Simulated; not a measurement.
**CS (carbon monosulfide): SVWN5/cc-pVTZ**

Aim: the electronic atomisation energy of CS (carbon monosulfide) at SVWN5/cc-pVTZ, from 3 runs. 

Program for the calculation: unnamed code.

## Step 1: The system as given

CS has 2 atoms, charge 0, and is taken as a singlet. SMILES: `[C-]#[S+]`. The bond length is the measured one.

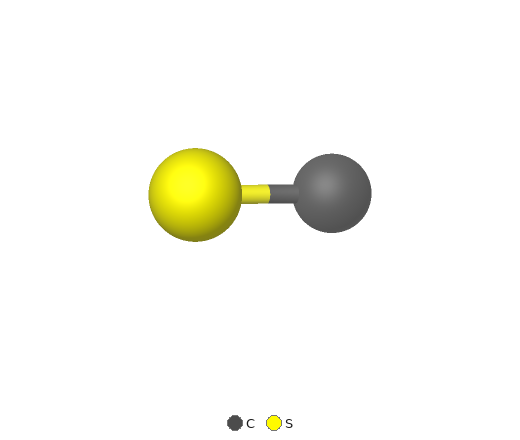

The structure, seen from a chosen angle (carbon dark grey, sulfur yellow).

## Step 2: The energy at SVWN5/cc-pVTZ

run.yaml reads:

```yaml
crystal:
  periodic: [false, false, false]
  atoms:
    - {symbol: C, position_ang: [0.000000, 0.000000, 0.000000]}
    - {symbol: S, position_ang: [0.000000, 0.000000, 1.534941]}
basis:
  gaussian:
    orbitals: cc-pVTZ
hamiltonian:
  xc: {name: SVWN5}
accuracy: high
output: {orbitals: {seedname: orbitals}}
```

The run is started by

```bash
$ dft run run.yaml --threads 1 --pin off --max-ram 3480MiB --events-out events.jsonl --progress --plain --runs-dir runs
```

The program printed:

```text
Warning: RAYON_NUM_THREADS=1 ignored (pool sized by the plan → 1); use --threads N
Functional definition: SVWN5
  name "SVWN5"
  exchange = slater_x
  correlation = vwn5_c
891 factors; integrals over basis functions are off by at most 3.5e-9 eV
mean field evaluation 1: about -11816.4669 eV, gradient 5.5e1 eV
mean field evaluation 2: about -11779.7356 eV, gradient 1.1e2 eV
mean field evaluation 4: about -11823.8104 eV, gradient 4.5e0 eV
mean field evaluation 8: about -11823.8525 eV, gradient 1.4e-1 eV
mean field evaluation 16: about -11823.8526 eV, gradient 2.6e-6 eV
mean field -11823.85259744 eV, -434.5185684608 hartree, gradient 2.0e-8 eV, S^2 0.000000; 0 other end points of the search recorded, 0 dependent functions left out
reference -11823.85259926 eV, -434.5185685276 hartree; 11, 11 occupied and 53, 53 virtual orbitals, 891 factors
Total energy: -11823.85259926 eV, -434.5185685276 hartree
```

It took 1 s on 1 thread of Arm Neoverse V1, shared host; peak memory 0.1 GiB.

## Step 3: The C atom, same level

molecule.yaml reads:

```yaml
basis:
  gaussian: {orbitals: cc-pVTZ}
crystal:
  periodic: [false, false, false]
  atoms:
    - {symbol: C, position_ang: [0.000000, 0.000000, 0.000000]}
magnetization: {spin_polarized: true, initial_magnetization: 2}
hamiltonian: {xc: {name: SVWN5}}
accuracy: high
```

The run is started by

```bash
$ dft run molecule.yaml --threads 1 --pin off --max-ram 3480MiB --events-out events.jsonl --progress --plain --runs-dir runs
```

The program printed:

```text
Warning: RAYON_NUM_THREADS=1 ignored (pool sized by the plan → 1); use --threads N
[... 4 set-up lines as earlier in the session ...]
301 factors; integrals over basis functions are off by at most 2.3e-9 eV
mean field evaluation 1: about -1019.3242 eV, gradient 5.9e0 eV
mean field evaluation 2: about -1019.3519 eV, gradient 5.7e0 eV
mean field evaluation 4: about -1019.5259 eV, gradient 9.3e-1 eV
mean field evaluation 8: about -1019.5306 eV, gradient 2.5e-3 eV
mean field evaluation 16: about -1019.4587 eV, gradient 3.7e0 eV
mean field evaluation 32: about -1019.5306 eV, gradient 1.3e-5 eV
mean field -1019.53057716 eV, -37.4670576479 hartree, gradient 3.4e-8 eV, S^2 2.002217; 2 other end points of the search recorded, 0 dependent functions left out
reference -1019.53057878 eV, -37.4670577073 hartree; 4, 2 occupied and 26, 28 virtual orbitals, 301 factors
Total energy: -1019.53057878 eV, -37.4670577073 hartree
```

It took 0.38 s on 1 thread of Arm Neoverse V1, shared host.

## Step 4: The S atom at the same level

molecule.yaml reads:

```yaml
crystal:
  periodic: [false, false, false]
  atoms:
    - {symbol: S, position_ang: [0.000000, 0.000000, 0.000000]}
basis:
  gaussian:
    orbitals: cc-pVTZ
magnetization:
  spin_polarized: true
  initial_magnetization: 2
hamiltonian:
  xc: {name: SVWN5}
accuracy: high
```

Run the same way, it converges to -396.73285 Eh (log not shown).

## Step 5: Results

At SVWN5/cc-pVTZ:

| quantity | value |
| --- | --- |
| molecule: total energy | -434.51857 Eh |
| molecule: HOMO energy | -7.35 eV |
| molecule: LUMO energy | -3.48 eV |
| molecule: HOMO–LUMO gap | 3.88 eV |
| C atom: total energy | -37.46706 Eh |
| C atom: ⟨S²⟩ | 2.002 |
| S atom: total energy | -396.73285 Eh |
| S atom: ⟨S²⟩ | 2.002 |
| electronic atomisation energy | 8.671 eV |

Taking the molecule apart into free atoms costs 8.67 eV (200 kcal/mol), before zero-point energy and without spin-orbit coupling.
